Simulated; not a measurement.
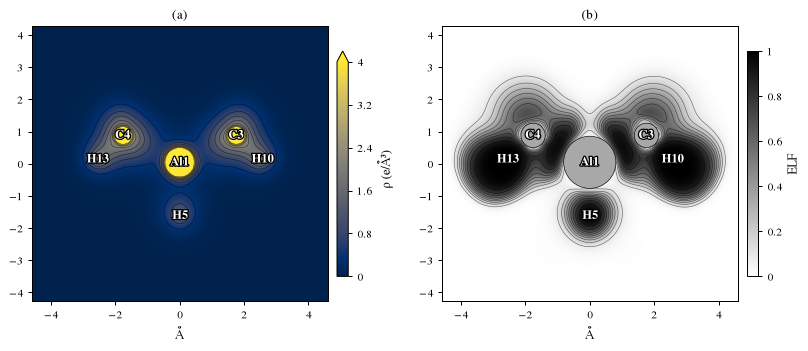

Figure 1: C₃H₁₁Al. (a) total electron density; (b) electron localisation function on the plane of atoms C3, Al1 and C4. Grey discs cover the atomic cores in the ELF map.

A transition-state structure; geometry: PBE0-D4/def2-TZVP.

Method: RKS PBE0-D4/def2-TZVPP.

```yaml
atoms:
  - { symbol: Al, position_ang: [-0.1321, -0.2253, -0.2902] }
  - { symbol: C, position_ang: [0.3537, 1.6584, 0.6135] }
  - { symbol: C, position_ang: [-1.7454, -0.9429, 0.5377] }
  - { symbol: C, position_ang: [1.5158, -1.1469, -0.7786] }
  - { symbol: H, position_ang: [-0.2088, 1.3774, -0.7285] }
  - { symbol: H, position_ang: [-0.5848, 0.8770, -1.5782] }
  - { symbol: H, position_ang: [-0.4340, 2.3470, 0.9256] }
  - { symbol: H, position_ang: [0.6717, 1.1187, 1.5171] }
  - { symbol: H, position_ang: [1.2205, 2.2242, 0.2669] }
  - { symbol: H, position_ang: [-2.5253, -0.1810, 0.6264] }
  - { symbol: H, position_ang: [-1.5362, -1.3174, 1.5449] }
  - { symbol: H, position_ang: [-2.1622, -1.7768, -0.0346] }
  - { symbol: H, position_ang: [2.2106, -0.4804, -1.2965] }
  - { symbol: H, position_ang: [1.3274, -2.0015, -1.4343] }
  - { symbol: H, position_ang: [2.0288, -1.5306, 0.1089] }
```

### What does the map show?

- The plane passes through Al, C and H nuclei.
- C–Al (1.95 Å): ρ at the midpoint is about 0.72 e/Å³; the ELF peaks at about 0.95 between the atoms (a polar covalent bond).
- C–H (1.09 Å): ρ is about 1.9 e/Å³ halfway; the ELF climbs to about 1 towards the hydrogen, as it does in any bond to H; a covalent bond by its length.
- Al–H (1.66 Å): the density is about 0.37 e/Å³ at the midpoint; the ELF climbs to about 1 towards the hydrogen.

Time and hardware: the PBE0-D4/def2-TZVPP run behind this (15 atoms in its input) took 2.5 s on 8 threads of Arm Neoverse V2. The command was `dft run in.yaml --threads 8 --pin off --events-out ev --progress --plain --max-ram 19148MiB`. The host was shared, and the program was a development build.
